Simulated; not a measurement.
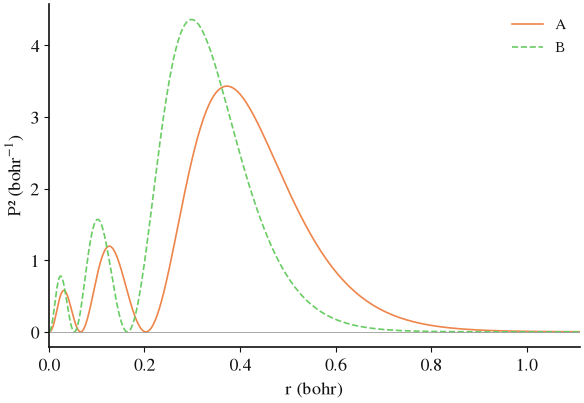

Two nuclei with the same 59 electrons, [Kr] 4d10 4f13 (4f5/2: 6, 4f7/2: 7), were computed: Hg²¹⁺; U³³⁺. Method: Dirac Kohn-Sham, LDA (Slater exchange, Perdew-Wang correlation), spin-unpolarised, spherical densities, finite nucleus; computed with the in-house radial solver.

The plot shows P² of the 4p1/2 orbital in both runs (large components where relativistic).

Assign A and B.

A is Hg²¹⁺ (⟨r⟩ = 0.397 bohr, eigenvalue −1160 eV); B is U³³⁺ (⟨r⟩ = 0.314 bohr, eigenvalue −2197 eV). The larger nuclear charge pulls the orbital in.

Cost: of two timed runs behind this, the shorter needed 0.15 s of wall time and the longer 0.16 s, on one thread (processor not recorded).
